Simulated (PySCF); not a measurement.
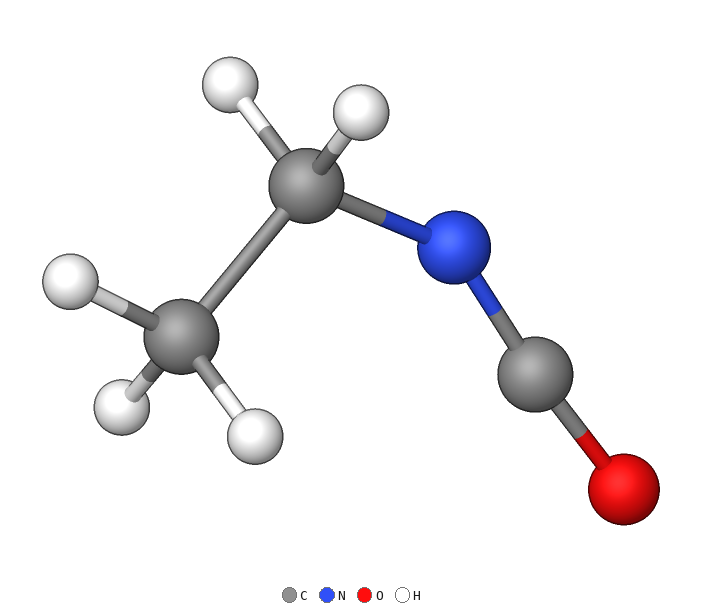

Figure drawn from computed geometries.

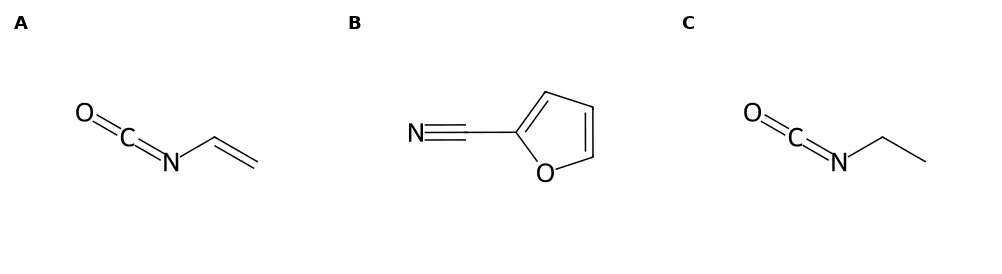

> Which structural formula matches the 3D model?

C, `CCN=C=O`.

Run times: 3 timed runs behind this (inputs of 8 to 10 atoms) needed 19 to 35 s of wall time each, on one thread of Arm Neoverse V1 or Arm Neoverse V2. The hosts were shared with other jobs.
